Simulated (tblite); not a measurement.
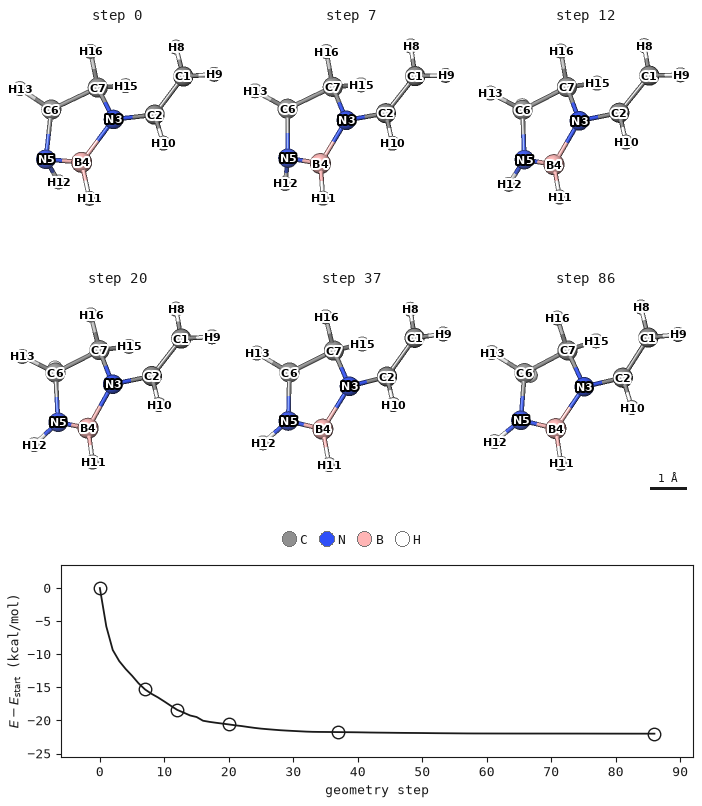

Frames of a relaxation of C$_{4}$H$_{9}$BN$_{2}$, marked on the history of the run. Style: ball-and-stick. Shown from a free direction.

The calculation used tblite 0.8.0, GFN2-xTB geometry optimisation, gas phase. 

### Describe the path.

Over 86 geometry steps the energy falls by 22.0 kcal/mol. The largest move after the best rigid fit is that of an H atom, 1.02 Å. Largest moves by element: H 1.02 Å, B 0.22 Å, N 0.21 Å, C 0.16 Å. Some distances before and after: B–N 1.500 → 1.395 Å, B–N 1.496 → 1.420 Å, H–N 1.052 → 1.004 Å, C–N 1.416 → 1.371 Å. Bond angles that change, for instance: B–N–H 106.1° → 130.1°, B–N–C 102.6° → 112.7°, C–N–H 107.6° → 117.3°. The run took 0.37 s on 1 thread of Arm Neoverse V2, with other jobs on the host. From step 0 to 7: an N atom moves most (0.23 Å), energy −15.3 kcal/mol. From step 7 to 12: an H atom moves most (0.30 Å), energy −3.09 kcal/mol. From step 12 to 20: an H atom moves most (0.23 Å), energy −2.20 kcal/mol. From step 20 to 37: an H atom moves most (0.21 Å), energy −1.16 kcal/mol. From step 37 to 86: an H atom moves most (0.20 Å), energy −0.24 kcal/mol.

```
step  E − E(0), kcal/mol
   0                0.00
   1               -5.80
   2               -9.35
   3              -11.03
   4              -12.22
   5              -13.25
   6              -14.39
   7              -15.31
   8              -15.97
   9              -16.51
  10              -17.13
  14              -19.25
  18              -20.35
  22              -20.85
  26              -21.32
  30              -21.58
  34              -21.73
  38              -21.77
  42              -21.82
  46              -21.86
  50              -21.90
  54              -21.93
  58              -21.96
  62              -21.97
  66              -21.97
  70              -21.98
  74              -21.98
  78              -21.99
  82              -21.99
  86              -21.99
```
